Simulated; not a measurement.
# SnOs2: one candidate structure, part 4 of 4

Where does SnOs2 go from the start given, AlB2 type (P6/mmm, No. 191)?

DFT PBE, scalar-relativistic, plane waves, PAW. Earlier steps stand in the parts before.

## 5. Relaxing cell and atoms

input.yaml reads:

```yaml
crystal:
  lattice:
    - [4.3712245077, 0.0, 0.0]
    - [-2.1856122538, 3.7855914693, 0.0]
    - [0.0, 0.0, 3.1394932825]
  atoms:
    - { symbol: Sn, position: [0.0, 0.0, 0.0] }
    - { symbol: Os, position: [0.3333333333, 0.6666666667, 0.5] }
    - { symbol: Os, position: [0.6666666667, 0.3333333333, 0.5] }
basis:
  ecutwfc: 420
kpoints:
  mp_grid: { grid: [12, 12, 14] }
hamiltonian:
  xc: pbe
scf:
  occupations: { method: gaussian, width: 0.1 }
output:
  forces: true
  stress: true
  eigenvalues: true
relax:
  adjacent_minimum: "off"
  f_tol: 0.01
  max_steps: 80
  cell: { stress_tol: 0.05 }
```

Command:

```
dft run input.yaml --threads 1 --pin off --max-ram 2560MiB --backend cpu --events-out ev --progress --plain --runs-dir out
```

Standard output:

```text
Warning: RAYON_NUM_THREADS=1 ignored (pool sized by the plan → 1); use --threads N
Engine: dft, aarch64-unknown-linux-gnu
Pseudopotentials: kind: paw
Pseudopotential: Sn, paw, valence charge 14, recommended cutoff 420 eV (normal), Sn.paw
Pseudopotential: Os, paw, valence charge 16, recommended cutoff 420 eV (normal), Os.paw
Functional definition: PBE
  parameter kappa = 0.804
  parameter beta = 0.06672455060314922
  exchange = pbe_x(kappa = kappa, mu = beta*pi^2/3)
  correlation = pbe_c(beta = beta)
Crystal: 3 atoms, lattice volume = 51.951 Å³
Basis set: ecut = 420 eV, 1001 PW (Γ), exchange–correlation on 60×60×48 points (8 copies of the dense FFT grid, shifted against one another)
Bands: 28, of which v1, the nominal top of the filled ones, is band 23 counted from 1 (22 counted from 0)
Symmetry: 24 space group operations
Space group: P6/mmm (ITA 191), of the structure as read, at distance tolerance 3.7e-5 Å
k-points: 152 of 2016
Non-local potential: Sn, projectors of the file, l = 0: 2, l = 1: 2, l = 2: 2, l = 3: 2
Non-local potential: Os, projectors of the file, l = 0: 3, l = 1: 2, l = 2: 2, l = 3: 1
PAW form: soft (Blöchl's): semilocal exchange-correlation on the pseudo side does not see the compensation charge
PAW one-centre angular grid: Sn, 590 points (default); XC on 64 Gauss nodes
PAW one-centre angular grid: Os, 590 points (default); XC on 64 Gauss nodes
Initial density: superposition of atomic densities (neutral atoms: chi_scale 0, normalization atom), corrected by the library's trained network
Initial wavefunctions: pseudopotential atomic-orbital guess
Functional: x = pbe(κ = 0.804, μ = 0.2195149727645171), c = pbe(β = 0.06672455060314922)
SCF iter   1: F=—  HF=-28790.971695 eV  |F-HF|=—  |Δ(HF+E_count)|=         —  Δρ=7.74e-3  dr2=1.54e-2  ethr=1.77e-3  ⟨swp⟩=5.6  Hψ=16397  notcnv=0
preconditioner: auto → Kerker (q_TF=auto, 2.674 Å⁻¹)  [metal: Δε(μ)=0.005 eV  Ē_g=12.270 eV  σ=0.100 eV  W_gap=0.03  n_scr=20 (ndim 8)  ℏωp=28.2 eV  f_vac=0.000  D(μ)=3.01/eV (n_scr^D=26)]
SCF iter   2: F=—  HF=-28790.970615 eV  |F-HF|=—  |Δ(HF+E_count)|=   1.08e-3  Δρ=4.51e-3  dr2=5.80e-3  ethr=3.34e-5  ⟨swp⟩=2.0  Hψ=6222  notcnv=0  defer=1
SCF iter   3: F=—  HF=-28790.970330 eV  |F-HF|=—  |Δ(HF+E_count)|=   2.85e-4  Δρ=5.66e-4  dr2=2.31e-4  ethr=1.26e-5  ⟨swp⟩=2.4  Hψ=6543  notcnv=0  defer=2
SCF iter   4: F=—  HF=-28790.970284 eV  |F-HF|=—  |Δ(HF+E_count)|=   4.56e-5  Δρ=1.37e-4  dr2=1.65e-5  ethr=5.03e-7  ⟨swp⟩=2.3  Hψ=5980  notcnv=0  defer=2
SCF iter   5: F=—  HF=-28790.970274 eV  |F-HF|=—  |Δ(HF+E_count)|=   1.00e-5  Δρ=4.56e-5  dr2=1.58e-6  ethr=3.59e-8  ⟨swp⟩=2.5  Hψ=6276  notcnv=0  defer=2
SCF iter   6: F=-28790.970274 eV  HF=-28790.970274 eV  |F-HF|=1.41e-8  |Δ(HF+E_count)|=   5.44e-7  Δρ=8.95e-6  dr2=4.06e-8  ethr=2.17e-10  ⟨swp⟩=5.1  Hψ=17698  notcnv=0
SCF 1 converged in 6 iterations: F = -28790.970274 eV  dr2 = 4.06e-8
relax step   1: F+E_penalty+E_count = -28790.97027384 eV  Δ(F+E_penalty+E_count) = +0.000e0 eV  max|allowed force component| = 7.401e-17 eV/Å  Δτ_max = 0.0000 Å  P = -0.286 GPa  Ω = 51.951 Å³  (6 SCF iters, dr2 threshold 1.00e-7 eV, accepted)
Crystal: 3 atoms, lattice volume = 50.743 Å³
Basis set: ecut = 420 eV, 977 PW (Γ), exchange–correlation on 60×60×48 points (8 copies of the dense FFT grid, shifted against one another)
Initial density: handed on by an earlier stage of this run
Initial wavefunctions: those handed on with the density
iter 1 solved again at ethr=1.38e-5 eV; its pass at ethr=3.10e-3 eV (dr2=6.34e-3 eV) is discarded
SCF iter   1: F=—  HF=-28790.977266 eV  |F-HF|=—  |Δ(HF+E_count)|=         —  Δρ=4.24e-3  dr2=6.89e-3  ethr=1.38e-5  ⟨swp⟩=2.0  Hψ=22022  notcnv=0
preconditioner: auto → Kerker (q_TF=auto, 2.684 Å⁻¹)  [metal: Δε(μ)=0.004 eV  Ē_g=12.417 eV  σ=0.100 eV  W_gap=0.02  n_scr=20 (ndim 8)  ℏωp=28.6 eV  f_vac=0.000  D(μ)=2.76/eV (n_scr^D=26)]
SCF iter   2: F=—  HF=-28790.976149 eV  |F-HF|=—  |Δ(HF+E_count)|=   1.12e-3  Δρ=2.32e-3  dr2=2.38e-3  ethr=1.38e-5  ⟨swp⟩=1.0  Hψ=4257  notcnv=0
SCF iter   3: F=—  HF=-28790.975598 eV  |F-HF|=—  |Δ(HF+E_count)|=   5.51e-4  Δρ=3.15e-4  dr2=6.70e-5  ethr=5.18e-6  ⟨swp⟩=2.0  Hψ=5378  notcnv=0
SCF iter   4: F=—  HF=-28790.975570 eV  |F-HF|=—  |Δ(HF+E_count)|=   2.76e-5  Δρ=6.34e-5  dr2=3.28e-6  ethr=1.46e-7  ⟨swp⟩=2.2  Hψ=6220  notcnv=0
iter 5 did not close the SCF: its close was put off for the readings that it lacked (scf_convergence_deferred on its scf_iter line)
SCF iter   5: F=-28790.975569 eV  HF=-28790.975569 eV  |F-HF|=1.49e-7  |Δ(HF+E_count)|=   1.40e-6  Δρ=2.18e-5  dr2=2.79e-7  ethr=7.13e-9  ⟨swp⟩=2.0  Hψ=6149  notcnv=0
SCF iter   6: F=-28790.975569 eV  HF=-28790.975569 eV  |F-HF|=4.01e-9  |Δ(HF+E_count)|=   4.51e-8  Δρ=5.05e-6  dr2=1.24e-8  ethr=6.06e-10  ⟨swp⟩=3.0  Hψ=15904  notcnv=0
SCF 2 converged in 6 iterations: F = -28790.975569 eV  dr2 = 1.24e-8
relax step   2: F+E_penalty+E_count = -28790.97556878 eV  Δ(F+E_penalty+E_count) = -5.295e-3 eV  max|allowed force component| = 1.203e-16 eV/Å  Δτ_max = 0.0000 Å  P = +1.915 GPa  Ω = 50.743 Å³  energy of the carried Pulay correction = +6.466e-4 eV  (6 SCF iters, dr2 threshold 3.00e-7 eV, accepted)
Crystal: 3 atoms, lattice volume = 51.539 Å³
Basis set: ecut = 420 eV, 989 PW (Γ), exchange–correlation on 60×60×48 points (8 copies of the dense FFT grid, shifted against one another)
iter 1 solved again at ethr=3.24e-6 eV; its pass at ethr=3.10e-3 eV (dr2=1.49e-3 eV) is discarded
SCF iter   1: F=—  HF=-28790.980926 eV  |F-HF|=—  |Δ(HF+E_count)|=         —  Δρ=1.66e-3  dr2=1.53e-3  ethr=3.24e-6  ⟨swp⟩=2.0  Hψ=23049  notcnv=0
preconditioner: auto → Kerker (q_TF=auto, 2.677 Å⁻¹)  [metal: Δε(μ)=0.008 eV  Ē_g=12.351 eV  σ=0.100 eV  W_gap=0.04  n_scr=20 (ndim 8)  ℏωp=28.3 eV  f_vac=0.000  D(μ)=2.90/eV (n_scr^D=26)]
SCF iter   2: F=—  HF=-28790.980691 eV  |F-HF|=—  |Δ(HF+E_count)|=   2.36e-4  Δρ=9.30e-4  dr2=5.57e-4  ethr=3.24e-6  ⟨swp⟩=1.0  Hψ=4256  notcnv=0
SCF iter   3: F=—  HF=-28790.980557 eV  |F-HF|=—  |Δ(HF+E_count)|=   1.34e-4  Δρ=1.45e-4  dr2=1.72e-5  ethr=1.21e-6  ⟨swp⟩=2.0  Hψ=5377  notcnv=0
SCF iter   4: F=—  HF=-28790.980542 eV  |F-HF|=—  |Δ(HF+E_count)|=   1.50e-5  Δρ=2.65e-5  dr2=5.03e-7  ethr=3.73e-8  ⟨swp⟩=2.1  Hψ=5935  notcnv=0
iter 5 did not close the SCF: its close was put off for the readings that it lacked (scf_convergence_deferred on its scf_iter line)
SCF iter   5: F=-28790.980541 eV  HF=-28790.980541 eV  |F-HF|=2.68e-8  |Δ(HF+E_count)|=   2.65e-7  Δρ=9.99e-6  dr2=5.40e-8  ethr=1.09e-9  ⟨swp⟩=2.0  Hψ=6172  notcnv=0
SCF iter   6: F=-28790.980541 eV  HF=-28790.980541 eV  |F-HF|=5.68e-10  |Δ(HF+E_count)|=   9.32e-9  Δρ=2.29e-6  dr2=2.76e-9  ethr=1.17e-10  ⟨swp⟩=2.4  Hψ=13863  notcnv=0
SCF 3 converged in 6 iterations: F = -28790.980541 eV  dr2 = 2.76e-9
relax step   3: F+E_penalty+E_count = -28790.98054142 eV  Δ(F+E_penalty+E_count) = -4.973e-3 eV  max|allowed force component| = 8.635e-17 eV/Å  Δτ_max = 0.0000 Å  P = -0.479 GPa  Ω = 51.539 Å³  energy of the carried Pulay correction = +2.147e-4 eV  (6 SCF iters, dr2 threshold 3.00e-7 eV, accepted)
Crystal: 3 atoms, lattice volume = 51.405 Å³
iter 1 solved again at ethr=4.52e-8 eV; its pass at ethr=3.10e-3 eV (dr2=2.08e-5 eV) is discarded
SCF iter   1: F=—  HF=-28790.980842 eV  |F-HF|=—  |Δ(HF+E_count)|=         —  Δρ=1.96e-4  dr2=2.53e-5  ethr=4.52e-8  ⟨swp⟩=3.0  Hψ=20956  notcnv=0
preconditioner: auto → Kerker (q_TF=auto, 2.678 Å⁻¹)  [metal: Δε(μ)=0.004 eV  Ē_g=12.355 eV  σ=0.100 eV  W_gap=0.02  n_scr=20 (ndim 8)  ℏωp=28.4 eV  f_vac=0.000  D(μ)=2.89/eV (n_scr^D=26)]
SCF iter   2: F=—  HF=-28790.980829 eV  |F-HF|=—  |Δ(HF+E_count)|=   1.29e-5  Δρ=1.16e-4  dr2=9.77e-6  ethr=4.52e-8  ⟨swp⟩=1.0  Hψ=4257  notcnv=0
iter 3 did not close the SCF: its close was put off for the readings that it lacked (scf_convergence_deferred on its scf_iter line)
SCF iter   3: F=-28790.980827 eV  HF=-28790.980827 eV  |F-HF|=2.02e-7  |Δ(HF+E_count)|=   2.18e-6  Δρ=1.73e-5  dr2=2.64e-7  ethr=2.12e-8  ⟨swp⟩=2.0  Hψ=5374  notcnv=0
iter 4 did not close the SCF: its close was put off for the readings that it lacked (scf_convergence_deferred on its scf_iter line)
SCF iter   4: F=-28790.980827 eV  HF=-28790.980827 eV  |F-HF|=9.57e-9  |Δ(HF+E_count)|=   8.78e-8  Δρ=3.46e-6  dr2=8.68e-9  ethr=5.74e-10  ⟨swp⟩=2.1  Hψ=6309  notcnv=0
iter 5 did not close the SCF: its close was put off for the readings that it lacked (scf_convergence_deferred on its scf_iter line)
SCF iter   5: F=-28790.980827 eV  HF=-28790.980827 eV  |F-HF|=4.62e-10  |Δ(HF+E_count)|=   6.92e-9  Δρ=1.13e-6  dr2=8.69e-10  ethr=1.89e-11  ⟨swp⟩=2.0  Hψ=6250  notcnv=0
SCF iter   6: F=-28790.980827 eV  HF=-28790.980827 eV  |F-HF|=1.46e-11  |Δ(HF+E_count)|=  2.04e-10  Δρ=2.75e-7  dr2=4.61e-11  ethr=1.89e-12  ⟨swp⟩=1.0  Hψ=11243  notcnv=0
SCF 4 converged in 6 iterations: F = -28790.980827 eV  dr2 = 4.61e-11
relax step   4: F+E_penalty+E_count = -28790.98082687 eV  Δ(F+E_penalty+E_count) = -2.855e-4 eV  max|allowed force component| = 6.476e-17 eV/Å  Δτ_max = 0.0000 Å  P = -0.021 GPa  Ω = 51.405 Å³  energy of the carried Pulay correction = +2.871e-4 eV  (6 SCF iters, dr2 threshold 3.00e-7 eV, accepted)
Initial wavefunctions: pseudopotential atomic-orbital guess (no wavefunctions were taken with the density)
iter 1 solved again at ethr=5.50e-8 eV; its pass at ethr=3.10e-3 eV (dr2=2.53e-5 eV) is discarded
SCF iter   1: F=—  HF=-28790.980538 eV  |F-HF|=—  |Δ(HF+E_count)|=         —  Δρ=1.33e-4  dr2=3.14e-7  ethr=5.50e-8  ⟨swp⟩=3.3  Hψ=26612  notcnv=0
preconditioner: auto → Kerker (q_TF=auto, 2.678 Å⁻¹)  [metal: Δε(μ)=0.004 eV  Ē_g=12.356 eV  σ=0.100 eV  W_gap=0.02  n_scr=20 (ndim 8)  ℏωp=28.4 eV  f_vac=0.000  D(μ)=2.89/eV (n_scr^D=26)]
SCF iter   2: F=—  HF=-28790.980540 eV  |F-HF|=—  |Δ(HF+E_count)|=   2.18e-6  Δρ=6.77e-5  dr2=8.33e-8  ethr=6.82e-10  ⟨swp⟩=2.4  Hψ=6884  notcnv=0
SCF iter   3: F=—  HF=-28790.980545 eV  |F-HF|=—  |Δ(HF+E_count)|=   5.07e-6  Δρ=1.87e-6  dr2=5.96e-10  ethr=1.81e-10  ⟨swp⟩=2.4  Hψ=7786  notcnv=0
SCF iter   4: F=—  HF=-28790.980545 eV  |F-HF|=—  |Δ(HF+E_count)|=   1.09e-9  Δρ=4.20e-7  dr2=6.11e-11  ethr=1.30e-12  ⟨swp⟩=2.7  Hψ=7361  notcnv=0
iter 5 did not close the SCF: its close was put off for the readings that it lacked (scf_convergence_deferred on its scf_iter line)
SCF iter   5: F=-28790.980545 eV  HF=-28790.980545 eV  |F-HF|=0.00e0  |Δ(HF+E_count)|=  1.46e-11  Δρ=7.19e-8  dr2=3.21e-12  ethr=1.00e-12  ⟨swp⟩=1.0  Hψ=4256  notcnv=0
iter 6 did not close the SCF: its close was put off for the readings that it lacked (scf_convergence_deferred on its scf_iter line)
SCF iter   6: F=-28790.980545 eV  HF=-28790.980545 eV  |F-HF|=3.64e-12  |Δ(HF+E_count)|=  7.28e-12  Δρ=1.71e-8  dr2=2.25e-13  ethr=1.00e-12  ⟨swp⟩=1.0  Hψ=4256  notcnv=0
iter 7 did not close the SCF: its close was put off for the readings that it lacked (scf_convergence_deferred on its scf_iter line)
SCF iter   7: F=-28790.980545 eV  HF=-28790.980545 eV  |F-HF|=7.28e-12  |Δ(HF+E_count)|=  3.64e-12  Δρ=5.67e-9  dr2=1.57e-14  ethr=1.00e-12  ⟨swp⟩=1.0  Hψ=4256  notcnv=0
iter 8 did not close the SCF: its close was put off for the readings that it lacked (scf_convergence_deferred on its scf_iter line)
SCF iter   8: F=-28790.980545 eV  HF=-28790.980545 eV  |F-HF|=3.64e-12  |Δ(HF+E_count)|=    0.00e0  Δρ=1.19e-9  dr2=8.70e-16  ethr=1.00e-12  ⟨swp⟩=1.0  Hψ=4256  notcnv=0
SCF iter   9: F=-28790.980545 eV  HF=-28790.980545 eV  |F-HF|=7.28e-12  |Δ(HF+E_count)|=  3.64e-12  Δρ=2.82e-10  dr2=6.86e-17  ethr=1.00e-12  ⟨swp⟩=2.9  Hψ=11334  notcnv=0
SCF 5 converged in 9 iterations: F = -28790.980545 eV  dr2 = 6.86e-17
relax step   5: F+E_penalty+E_count = -28790.98054482 eV  Δ(F+E_penalty+E_count) = +2.821e-4 eV  max|allowed force component| = 6.476e-17 eV/Å  Δτ_max = 0.0000 Å  P = -0.019 GPa  Ω = 51.405 Å³  stress off target by 3.51e-2 GPa  SCF on the basis re-selected at this cell (its energy is not comparable with the rows above)  (9 SCF iters)
basis re-selected at this cell: Δ(F+E_penalty+E_count) = +2.821e-4 eV, ΔP = +0.002 GPa vs the last step (what re-selecting the basis moved, of the pressure what is left beyond the Pulay correction that the steps carried, after the strain that the cell walked since its last selection, with what the two solves' SCF thresholds leave and, on support functions, any second-order correction that the steps lacked; it is no measure of the basis error at this ecutwfc). This SCF's stress stands 3.51e-2 GPa from its target on what of the cell is left free (relax.cell.stress_tol is 5.00e-2 GPa) and its largest allowed force component is 6.48e-17 eV/Å (relax.f_tol is 1.00e-2 eV/Å): within both
SCF converged after 9 iterations
Free energy (F): -28790.980545 eV
Harris-Foulkes:  -28790.980545 eV  (|F-HF|=7.28e-12)
Internal energy: -28790.966099 eV  (E = F + TS)
E sigma→0 (E₀):  -28790.973322 eV
Entropy (-TS):   -0.014446 eV (-4.815 meV/atom)
Fermi energy:    20.086655 eV
--- Per-component energies (eV) ---
  E_band       = -261.677808
  E_kinetic    = 1316.115919
  E_local      = -2565.779624  (includes V_loc(G=0)·N_el)
  E_nonlocal   = -34.224162
  E_hartree    = 1234.296985
  E_xc         = -914.103029
  E_vxc        = -662.212960  (∫ρ·V_xc dr)
  E_paw        = -22166.247375  (= ΣΔE_a)
  E_vpaw       = -784.170814  (= ΣTr[D̂ρ^β])
  E_aug_tail   = -0.000138  (compensation charges beyond the density's cutoff)
  E_ewald      = -5661.024676
  E_smearing   = -0.014446  (= −TS)
  E_closure    = 0.000000  (closes the sum)
  Σ components = -28790.980545   (vs F -28790.980545, Δ=0.00e0)
--- Forces (eV/Å), atoms counted from 1 ---
  atom   1  Sn    -0.00000000    -0.00000000     0.00000000
  atom   2  Os    -0.00000000     0.00000000     0.00000000
  atom   3  Os     0.00000000     0.00000000    -0.00000000
  max |Σ_I F_I| component: 4.63e-17 eV/Å
--- Stress (GPa, compression-positive) ---
       -0.010920      -0.000000       0.000000
       -0.000000      -0.010920      -0.000000
        0.000000      -0.000000      -0.035130
  P = ⅓ Tr σ = -0.0190 GPa (-0.190 kbar)
--- Band table (eV; the first three rows and the last of 152) ---
  k-point 0: bands = ["-66.0035", "-65.8880", "-25.8281", "-25.8281", "-25.3214", "-25.1588", "-25.1291", "-25.1291", "-1.9923", "-1.7317", "-1.7317", "-1.7288", "-1.7288", "8.1653", "15.2672", "15.2672", "15.4609", "17.3499", "17.4095", "17.4095", "18.0877", "18.0877", "20.3687", "20.5276", "20.5276", "24.3940", "24.3940", "24.7011"]
  k-point 1: bands = ["-66.0032", "-65.8877", "-25.8273", "-25.8273", "-25.3294", "-25.1657", "-25.1286", "-25.1286", "-1.9753", "-1.7384", "-1.7384", "-1.7288", "-1.7288", "8.2598", "15.3235", "15.3235", "15.5134", "17.3561", "17.3561", "17.5040", "18.0171", "18.0171", "20.3598", "20.3996", "20.3996", "24.2293", "24.6077", "24.6077"]
  k-point 2: bands = ["-66.0025", "-65.8870", "-25.8250", "-25.8250", "-25.3516", "-25.1850", "-25.1271", "-25.1271", "-1.9276", "-1.7572", "-1.7572", "-1.7289", "-1.7289", "8.5411", "15.4889", "15.4889", "15.6240", "17.1574", "17.1574", "17.9022", "17.9022", "17.9589", "20.0568", "20.0568", "20.3345", "23.2484", "25.1816", "25.1816"]
  k-point 151: bands = ["-65.9406", "-65.9406", "-25.8959", "-25.4689", "-25.4689", "-25.3885", "-25.3885", "-25.0275", "-1.8662", "-1.8662", "-1.7109", "-1.7109", "-1.6406", "12.1555", "13.6314", "15.2312", "15.2312", "16.0943", "16.0943", "18.2456", "19.5705", "19.8491", "19.8491", "20.1522", "22.3877", "22.3877", "22.5965", "22.5965"]
--- Relaxed structure (4 steps of the walk, 4 accepted, 1 SCFs on fresh bases) ---
  F+E_penalty+E_count = -28790.98054482 eV   max|allowed force component| = 6.476e-17 eV/Å   (the final SCF, on the basis selected at the relaxed cell)
  cell:  # Å, volume = 51.4051 Å³
    - [4.394130941621659, -2.901878059208853e-11, 1.2587109411539356e-18]
    - [-2.1970654707856987, 3.805429023014103, -6.293554705697693e-19]
    - [9.04029188482075e-19, -4.321189422856915e-34, 3.0741848370659057]
  atoms:
    - { symbol: Sn, position: [2.0370667976237866e-34, 7.207330153606609e-35, -1.8546030753437107e-68] }
    - { symbol: Os, position: [0.33333333333333337, 0.6666666666666666, 0.49999999999999994] }
    - { symbol: Os, position: [0.6666666666666667, 0.3333333333333333, 0.49999999999999994] }
```

Run time: 69 s. Hardware: 1 thread of Arm Neoverse V1, shared host; peak memory 0.46 GiB.

The steps of the relaxation:

```csv
step,energy from step 1 (eV/cell),largest force component (eV/Å),pressure (GPa),volume (Å³)
1,0.0000,0.0000,-0.29,51.95
2,-0.0053,0.0000,1.91,50.74
3,-0.0103,0.0000,-0.48,51.54
4,-0.0106,0.0000,-0.02,51.41
5,-0.0103,0.0000,-0.02,51.41
```

Step 1 is the start. Step 5 repeats the geometry before it on a plane-wave basis chosen anew for that cell, so its energy need not be comparable with the rows above.

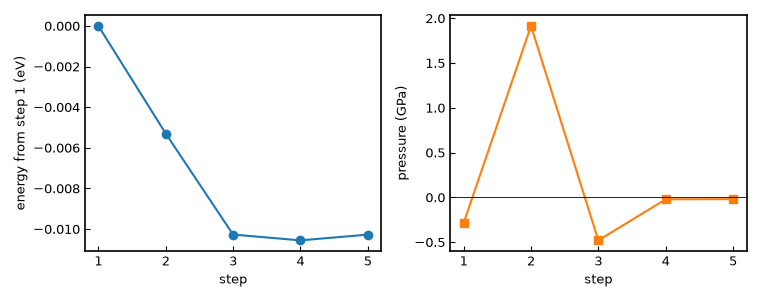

Energy and pressure along the relaxation.

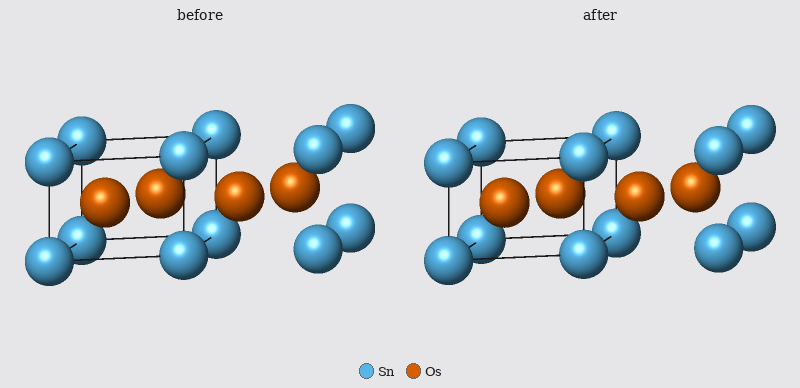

Before and after, at one scale. The change is too small to see at this scale.

|  | before | after | change |
| --- | --- | --- | --- |
| a (Å) | 4.371 | 4.394 | +0.5 % |
| b (Å) | 4.371 | 4.394 | +0.5 % |
| c (Å) | 3.139 | 3.074 | -2.1 % |
| volume (Å³/atom) | 17.32 | 17.14 | -1.1 % |
| shortest distance (Å) | 2.524 | 2.537 | +0.5 % |
| space group (0.01 Å) | P6/mmm | P6/mmm | same |

Forces and stress were held to the start's 24 operations: a distortion of lower symmetry was not tested.

## 6. Results

The summary covers parts 1 to 4. Changes of volume or cell count from the first structure of part 1.

Formation energies count from the elements, computed with the same settings in runs not shown here.

| quantity | value |
| --- | --- |
| cell | a = 4.394 Å, b = 4.394 Å, c = 3.074 Å, α = 90.00°, β = 90.00°, γ = 120.00° |
| space group | P6/mmm (No. 191) |
| volume | 17.14 Å³/atom |
| gap on the mesh | none (metal) |
| formation energy from the elements | +0.778 eV/atom |

**Reading.** The space group stayed P6/mmm, and from the first guess the volume went from 16.36 to 17.14 Å³/atom. The formation energy of +0.78 eV/atom is positive, so the elements lie lower than this structure; another structure of the compound can lie lower. The runs treat Os without spin-orbit coupling.
